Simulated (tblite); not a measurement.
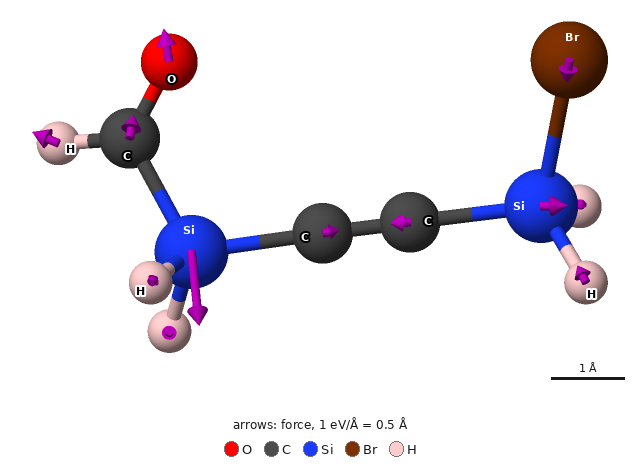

Starting geometry of C3H5BrOSi2 with the computed forces as purple arrows. The picture is a ball-and-stick view, seen face on.

These are results of GFN2-xTB geometry optimisation, gas phase (tblite 0.8.0), not measurements. 

Question: What follows when this structure is relaxed?

Answer: It isn't relaxed: the largest force vector, on a Si atom, is 2.36 eV/Å. The final displacements have little in common with the starting forces (cosine between the two patterns −0.03). The O atom moves most after the best rigid fit: 2.64 Å. By element the largest moves are O 2.64 Å, Br 2.18 Å, H 1.75 Å, C 0.59 Å, Si 0.47 Å. Some distances before and after: C–Si 1.831 → 1.924 Å, Br–Si 2.278 → 2.229 Å, H–Si 1.487 → 1.455 Å, C–H 1.085 → 1.113 Å. Bond angles that change, for instance: H–Si–H 105.1° → 114.9°, C–Si–C 110.8° → 103.7°, C–Si–H 106.3° → 111.2°. Among other motions, groups turn about C–Si by about 150°. After 275 geometry steps the energy has fallen by 6.48 kcal/mol. Cost: 3.6 s on 1 thread of Arm Neoverse N1, on a shared host.
